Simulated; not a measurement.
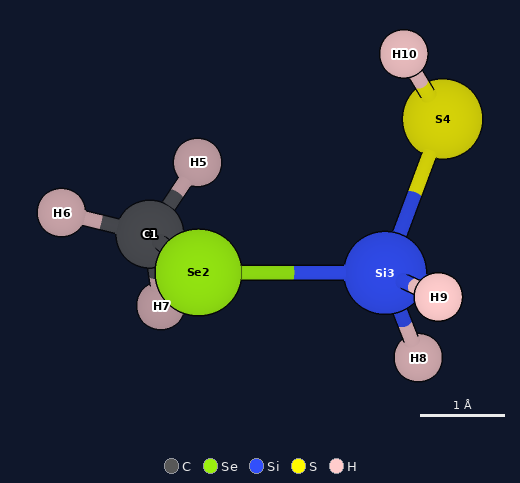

The structure as given in the input (ball-and-stick view, seen at a tilt; atoms are numbered from 1 in the order of the input). Bond lengths as drawn: C–H 1.10 Å, C–Se 1.98 Å, H–S 1.35 Å, H–Si 1.49 Å, Se–Si 2.28 Å and S–Si 2.16 Å.

**Nudged elastic band, with input and output: CH6SSeSi**

CH6SSeSi, computed with RKS B3LYP-D4/def2-SVP.

It belongs to a series of runs on one base structure; here: band between the two ends. Figures and captions count atoms from 1; the log counts them from 0 in places.

Log
```
Engine: dft, x86_64-unknown-linux-gnu
Functional definition: B3LYP
  parameter a0 = 0.2
  parameter ax = 0.72
  parameter ac = 0.81
  exchange = (1 - a0 - ax)*slater_x + ax*b88_x + a0*exact_x
  correlation = (1 - ac)*vwn_rpa_c + ac*lyp_c
1168 factors; integrals over basis functions are off by at most 3.4e-4 eV
mean field evaluation 1: about -85182.2877 eV, gradient 4.0e1 eV
mean field evaluation 2: about -85179.0438 eV, gradient 5.0e1 eV
mean field evaluation 4: about -85186.1937 eV, gradient 1.3e0 eV
mean field evaluation 8: about -85186.2072 eV, gradient 2.5e-2 eV
mean field -85186.20724147 eV, -3130.5353748387 hartree, gradient 1.6e-5 eV, S^2 0.000000; 0 other end points of the search recorded, 0 dependent functions left out
the calculation of the forces begins
reference -85186.20749255 eV, -3130.5353840660 hartree; 38, 38 occupied and 74, 74 virtual orbitals, 1168 factors
1168 factors; integrals over basis functions are off by at most 9.4e-4 eV
mean field evaluation 16: about -85182.2359 eV, gradient 4.0e1 eV
mean field -85186.14919351 eV, -3130.5332416159 hartree, gradient 5.3e-5 eV, S^2 0.000000; 0 other end points of the search recorded, 0 dependent functions left out
[... from here on the field's lines of each further geometry are left out, up to the last ...]
NEB iter   1: max|band force component| = 7.104e0 eV/Å  barrier→ = 1.9582 eV  barrier← = 1.8998 eV  Δτ_max = 0.2000 Å  (174 SCF iters)
NEB iter   2: max|band force component| = 1.366e0 eV/Å  barrier→ = 0.3108 eV  barrier← = 0.2524 eV  Δτ_max = 0.1989 Å  (136 SCF iters)
NEB iter   3: max|band force component| = 4.994e-1 eV/Å  barrier→ = 0.1514 eV  barrier← = 0.0930 eV  CI = image 3  Δτ_max = 0.1411 Å  (136 SCF iters)
NEB iter   4: max|band force component| = 2.657e-1 eV/Å  barrier→ = 0.1351 eV  barrier← = 0.0768 eV  CI = image 3  Δτ_max = 0.0728 Å  (126 SCF iters)
NEB iter   5: max|band force component| = 9.494e-2 eV/Å  barrier→ = 0.1324 eV  barrier← = 0.0741 eV  CI = image 3  Δτ_max = 0.0520 Å  (128 SCF iters)
NEB iter   6: max|band force component| = 8.700e-2 eV/Å  barrier→ = 0.1321 eV  barrier← = 0.0738 eV  CI = image 3  Δτ_max = 0.0441 Å  (124 SCF iters)
NEB iter   7: max|band force component| = 7.914e-2 eV/Å  barrier→ = 0.1320 eV  barrier← = 0.0736 eV  CI = image 3  Δτ_max = 0.0475 Å  (124 SCF iters)
NEB iter   8: max|band force component| = 8.886e-2 eV/Å  barrier→ = 0.1317 eV  barrier← = 0.0734 eV  CI = image 3  Δτ_max = 0.0238 Å  (124 SCF iters)
NEB iter   9: max|band force component| = 5.173e-2 eV/Å  barrier→ = 0.1316 eV  barrier← = 0.0733 eV  CI = image 3  Δτ_max = 0.0238 Å  (122 SCF iters)
the calculation of the forces begins
reference -85186.14139950 eV, -3130.5329551913 hartree; 38, 38 occupied and 74, 74 virtual orbitals, 1168 factors
1168 factors; integrals over basis functions are off by at most 5.2e-4 eV
mean field evaluation 416: about -85185.9607 eV, gradient 5.5e0 eV
mean field -85186.07049836 eV, -3130.5303496222 hartree, gradient 5.7e-5 eV, S^2 0.000000; 1 other end points of the search recorded, 0 dependent functions left out
the calculation of the forces begins
reference -85186.07074895 eV, -3130.5303588312 hartree; 38, 38 occupied and 74, 74 virtual orbitals, 1168 factors
NEB iter  10: max|band force component| = 3.669e-2 eV/Å  barrier→ = 0.1316 eV  barrier← = 0.0732 eV  CI = image 3  Δτ_max = 0.0000 Å  (255 SCF iters)
```

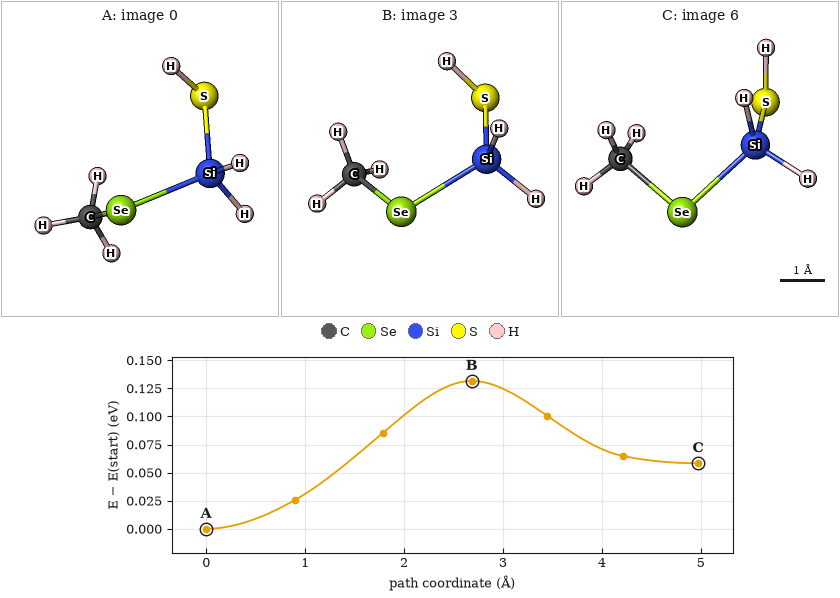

Images of the last band (counted from 0; ball-and-stick, seen at a tilt) above the energy along the path; the line is a cubic interpolation that uses the forces. The highest image is number 3, 0.132 eV above the start and 0.073 eV above the end (the climbing image); the end lies 0.058 eV above the start. The path is 4.97 Å long. The band converged in 10 iterations.

```
Total energy: -85186.52146831 eV, -3130.5469224624 hartree
Atom 0 at    -0.951892     1.354792    -0.554672 Å, force    -0.007575    -0.002433     0.014736 eV/Å
Atom 1 at    -1.123515     0.443792     1.191813 Å, force     0.006525    -0.002859    -0.008499 eV/Å
Atom 2 at     0.417762    -1.253361     0.913519 Å, force    -0.002156    -0.002188    -0.005224 eV/Å
Atom 3 at     1.293930    -1.300885    -1.063312 Å, force    -0.005768     0.000695     0.012085 eV/Å
Atom 4 at    -0.037541     1.960315    -0.585630 Å, force     0.003037     0.004941    -0.003395 eV/Å
Atom 5 at    -1.830637     2.008445    -0.631944 Å, force    -0.000335     0.003143    -0.004969 eV/Å
Atom 6 at    -0.952566     0.622773    -1.370314 Å, force     0.000881    -0.000899    -0.003580 eV/Å
Atom 7 at    -0.242956    -2.579461     1.054871 Å, force     0.000519    -0.001432    -0.000600 eV/Å
Atom 8 at     1.486495    -1.134923     1.945269 Å, force     0.003652    -0.000204     0.001310 eV/Å
Atom 9 at     2.024020    -0.172887    -0.896699 Å, force     0.001219     0.001236    -0.001865 eV/Å
Dipole moment:     0.131486     0.201482    -0.112702 e Å
this run last wrote the band of iteration 10 to [file]
```

The last band as extended XYZ (Å, eV, eV/Å)
```
10
Properties=species:S:1:pos:R:3:forces:R:3 image=0 energy=-85186.65282
C    -1.2314    1.1570   -0.5835    0.0024  -0.0052   0.0097
Se   -0.5078    0.8691    1.2353   -0.0008  -0.0004  -0.0021
Si    0.5401   -1.1146    0.8024    0.0008   0.0009  -0.0008
S     1.9186   -0.9883   -0.8608   -0.0016   0.0000   0.0018
H    -0.4333    1.0157   -1.3233    0.0038   0.0009  -0.0048
H    -1.5937    2.1924   -0.6160   -0.0020   0.0071  -0.0019
H    -2.0622    0.4664   -0.7774   -0.0030  -0.0026  -0.0010
H    -0.4007   -2.1869    0.3749    0.0002  -0.0004  -0.0003
H     1.2085   -1.4852    2.0803   -0.0001   0.0001  -0.0002
H     2.6451    0.0232   -0.3292    0.0004  -0.0003  -0.0005
10
Properties=species:S:1:pos:R:3:forces:R:3 image=1 energy=-85186.62723
C    -1.1346    1.2089   -0.5907   -0.0206   0.0181   0.0049
Se   -0.5648    0.8348    1.2664    0.0180  -0.0112  -0.0231
Si    0.4957   -1.1500    0.8546    0.0213   0.0054   0.0206
S     1.7312   -1.0864   -0.9181    0.0051   0.0141   0.0107
H    -0.2620    1.4816   -1.1957   -0.0011  -0.0180  -0.0188
H    -1.8370    2.0507   -0.5361    0.0056   0.0057   0.0021
H    -1.6379    0.3383   -1.0292   -0.0264  -0.0102   0.0115
H    -0.4347   -2.2765    0.5669   -0.0172   0.0094  -0.0172
H     1.2672   -1.4328    2.0969   -0.0045  -0.0162   0.0033
H     2.4599   -0.0201   -0.5120    0.0199   0.0028   0.0059
10
Properties=species:S:1:pos:R:3:forces:R:3 image=2 energy=-85186.56721
C    -1.0389    1.2842   -0.5881   -0.0110  -0.0075   0.0050
Se   -0.7641    0.6931    1.2803    0.0399   0.0172  -0.0118
Si    0.4572   -1.2159    0.9020    0.0055   0.0114   0.0151
S     1.5081   -1.1858   -0.9857    0.0074   0.0134   0.0191
H    -0.1497    1.8277   -0.9294   -0.0117  -0.0045  -0.0325
H    -1.9067    1.9561   -0.5742   -0.0072   0.0044   0.0040
H    -1.2340    0.4344   -1.2523   -0.0195  -0.0153   0.0148
H    -0.3692   -2.4506    0.8002   -0.0168   0.0069  -0.0310
H     1.3712   -1.3364    2.0721   -0.0034  -0.0326   0.0073
H     2.2091   -0.0580   -0.7220    0.0168   0.0066   0.0100
10
Properties=species:S:1:pos:R:3:forces:R:3 image=3 energy=-85186.52122
C    -0.9519    1.3548   -0.5547   -0.0076  -0.0024   0.0147
Se   -1.1235    0.4438    1.1918    0.0065  -0.0029  -0.0085
Si    0.4178   -1.2534    0.9135   -0.0022  -0.0022  -0.0052
S     1.2939   -1.3009   -1.0633   -0.0058   0.0007   0.0121
H    -0.0375    1.9603   -0.5856    0.0030   0.0049  -0.0034
H    -1.8306    2.0084   -0.6319   -0.0003   0.0031  -0.0050
H    -0.9526    0.6228   -1.3703    0.0009  -0.0009  -0.0036
H    -0.2430   -2.5795    1.0549    0.0005  -0.0014  -0.0006
H     1.4865   -1.1349    1.9453    0.0037  -0.0002   0.0013
H     2.0240   -0.1729   -0.8967    0.0012   0.0012  -0.0019
10
Properties=species:S:1:pos:R:3:forces:R:3 image=4 energy=-85186.55218
C    -0.9596    1.3525   -0.5163   -0.0208   0.0334  -0.0088
Se   -1.4597    0.0977    0.9239    0.0042  -0.0400  -0.0145
Si    0.4047   -1.2507    0.8701   -0.0237   0.0002   0.0132
S     1.3361   -1.3416   -1.0836   -0.0141  -0.0145   0.0009
H    -0.1133    1.9877   -0.2250    0.0095   0.0022   0.0349
H    -1.8450    1.9796   -0.6846    0.0029   0.0045  -0.0045
H    -0.7219    0.7876   -1.4256    0.0204   0.0043  -0.0105
H    -0.0573   -2.6270    1.1922    0.0187  -0.0038   0.0176
H     1.4426   -0.8271    1.8532    0.0017   0.0209  -0.0189
H     2.0565   -0.2100   -0.9015    0.0013  -0.0072  -0.0094
10
Properties=species:S:1:pos:R:3:forces:R:3 image=5 energy=-85186.58784
C    -1.0042    1.3552   -0.4680   -0.0009  -0.0355   0.0218
Se   -1.6330   -0.1842    0.6025   -0.0188  -0.0203   0.0019
Si    0.3883   -1.2408    0.7970    0.0207   0.0369  -0.0239
S     1.4349   -1.4082   -1.0983   -0.0053  -0.0109   0.0076
H    -0.3384    1.9977    0.1227    0.0003   0.0112   0.0132
H    -1.9014    1.9187   -0.7551    0.0055  -0.0004  -0.0049
H    -0.4906    0.9839   -1.3640    0.0098   0.0118  -0.0117
H     0.0895   -2.6078    1.3001   -0.0160   0.0170   0.0052
H     1.3089   -0.5269    1.7279    0.0013  -0.0068  -0.0060
H     2.2292   -0.3390   -0.8619    0.0033  -0.0031  -0.0033
10
Properties=species:S:1:pos:R:3:forces:R:3 image=6 energy=-85186.59446
C    -1.1074    1.3684   -0.4384    0.0016   0.0018   0.0017
Se   -1.6720   -0.3204    0.4223    0.0008  -0.0013  -0.0037
Si    0.4138   -1.1925    0.7247   -0.0002   0.0023   0.0016
S     1.4712   -1.2885   -1.1699    0.0083   0.0061   0.0068
H    -0.6630    2.0462    0.3022   -0.0022  -0.0029  -0.0030
H    -2.0135    1.8224   -0.8603    0.0022  -0.0005   0.0004
H    -0.3912    1.1485   -1.2409   -0.0033   0.0018   0.0032
H     0.1816   -2.5405    1.3104    0.0013   0.0019  -0.0009
H     1.2637   -0.3781    1.6407    0.0013  -0.0010  -0.0022
H     2.5999   -0.7170   -0.6879   -0.0099  -0.0081  -0.0039
```

This output came from the following input.

Input file
```yaml
crystal:
  periodic: [false, false, false]
  atoms:
    - { symbol: C, position_ang: [-1.231446, 1.156998, -0.583483] }
    - { symbol: Se, position_ang: [-0.507827, 0.869082, 1.235297] }
    - { symbol: Si, position_ang: [0.540096, -1.114608, 0.802428] }
    - { symbol: S, position_ang: [1.918552, -0.988329, -0.86079] }
    - { symbol: H, position_ang: [-0.433261, 1.015658, -1.323255] }
    - { symbol: H, position_ang: [-1.593704, 2.19237, -0.615953] }
    - { symbol: H, position_ang: [-2.062173, 0.466382, -0.777392] }
    - { symbol: H, position_ang: [-0.400682, -2.18693, 0.374926] }
    - { symbol: H, position_ang: [1.208477, -1.485237, 2.080313] }
    - { symbol: H, position_ang: [2.645068, 0.023214, -0.329191] }
basis:
  gaussian: { orbitals: def2-SVP }
hamiltonian:
  xc: b3lyp
  dispersion: d4
neb:
  order_check: false
  images: 5
  f_tol: 0.05
  max_iterations: 60
  final_atoms:
    - { symbol: C, position_ang: [-1.10744113, 1.3684098, -0.43840322] }
    - { symbol: Se, position_ang: [-1.67199055, -0.32040215, 0.42230241] }
    - { symbol: Si, position_ang: [0.41377315, -1.19246519, 0.72467618] }
    - { symbol: S, position_ang: [1.47122236, -1.28847419, -1.16993791] }
    - { symbol: H, position_ang: [-0.66301175, 2.04624681, 0.30222548] }
    - { symbol: H, position_ang: [-2.01348119, 1.8224048, -0.86028476] }
    - { symbol: H, position_ang: [-0.3911995, 1.14854106, -1.24087324] }
    - { symbol: H, position_ang: [0.18157369, -2.5405226, 1.31044401] }
    - { symbol: H, position_ang: [1.2637472, -0.37809955, 1.64068727] }
    - { symbol: H, position_ang: [2.59990773, -0.7170388, -0.68793622] }
  initial_path:
    images:
      - { positions_ang: [[-1.231446, 1.156998, -0.583483], [-0.507827, 0.869082, 1.235297], [0.540096, -1.114608, 0.802428], [1.918552, -0.988329, -0.86079], [-0.433261, 1.015658, -1.323255], [-1.593704, 2.19237, -0.615953], [-2.062173, 0.466382, -0.777392], [-0.400682, -2.18693, 0.374926], [1.208477, -1.485237, 2.080313], [2.645068, 0.023214, -0.329191]] }
      - { positions_ang: [[-1.10065556, 1.14407945, -0.56020833], [-0.69218328, 0.75203682, 1.25221759], [0.47203978, -1.15227764, 0.82647131], [1.70851991, -0.98190841, -0.94214112], [-0.22690344, 1.15498632, -1.13570176], [-1.57018099, 2.15338211, -0.63388787], [-1.77278534, 0.43696291, -0.9286736], [-0.37998547, -2.27777341, 0.56309307], [1.2889652, -1.38352744, 2.02651541], [2.35626919, 0.10263929, -0.46478471]] }
      - { positions_ang: [[-0.96986512, 1.13116091, -0.53693367], [-0.87653956, 0.63499164, 1.26913819], [0.40398355, -1.18994728, 0.85051463], [1.49848781, -0.97548783, -1.02349224], [-0.02054587, 1.29431465, -0.94814851], [-1.54665797, 2.11439422, -0.65182274], [-1.48339767, 0.40754383, -1.07995521], [-0.35928894, -2.36861682, 0.75126015], [1.3694534, -1.28181789, 1.97271781], [2.06747038, 0.18206457, -0.60037842]] }
      - { positions_ang: [[-0.83907468, 1.11824236, -0.513659], [-1.06089584, 0.51794647, 1.28605878], [0.33592733, -1.22761692, 0.87455794], [1.28845572, -0.96906724, -1.10484335], [0.18581169, 1.43364297, -0.76059527], [-1.52313496, 2.07540633, -0.6697576], [-1.19401001, 0.37812474, -1.23123681], [-0.33859241, -2.45946023, 0.93942722], [1.4499416, -1.18010833, 1.91892022], [1.77867157, 0.26148986, -0.73597212]] }
      - { positions_ang: [[-0.92853016, 1.20163151, -0.48857374], [-1.26459408, 0.23849693, 0.99813999], [0.36187594, -1.21589968, 0.82459736], [1.34937793, -1.07553623, -1.12654154], [-0.09712946, 1.63784425, -0.40632168], [-1.68658371, 1.99107248, -0.73326666], [-0.92640651, 0.63493018, -1.23444895], [-0.16520371, -2.48648102, 1.06309948], [1.3878768, -0.91277207, 1.8261759], [2.05241695, -0.06468636, -0.71996016]] }
      - { positions_ang: [[-1.01798565, 1.28502066, -0.46348848], [-1.46829231, -0.04095261, 0.7102212], [0.38782454, -1.20418243, 0.77463677], [1.41030014, -1.18200521, -1.14823973], [-0.3800706, 1.84204553, -0.0520481], [-1.85003245, 1.90673864, -0.79677571], [-0.658803, 0.89173562, -1.2376611], [0.00818499, -2.51350181, 1.18677174], [1.325812, -0.64543581, 1.73343159], [2.32616234, -0.39086258, -0.70394819]] }
      - { positions_ang: [[-1.10744113, 1.3684098, -0.43840322], [-1.67199055, -0.32040215, 0.42230241], [0.41377315, -1.19246519, 0.72467618], [1.47122236, -1.28847419, -1.16993791], [-0.66301175, 2.04624681, 0.30222548], [-2.01348119, 1.8224048, -0.86028476], [-0.3911995, 1.14854106, -1.24087324], [0.18157369, -2.5405226, 1.31044401], [1.2637472, -0.37809955, 1.64068727], [2.59990773, -0.7170388, -0.68793622]] }
```

Launched with:
```bash
dft run input.yaml --threads 2 --pin off --max-ram 3072MiB --backend cpu --events-out ev --progress --plain --runs-dir out
```

Summary

```csv
quantity,value
outcome,converged
"highest image above the start",0.132 eV
"highest image above the end",0.073 eV
hardware,"2 threads of Intel Xeon (Granite Rapids), 16 GiB of memory available, shared host"
wall time,2 min (CPU time 3.8 min)
peak memory,0.3 GiB
```

Whether the highest image is a saddle point, and of what order, was not checked.
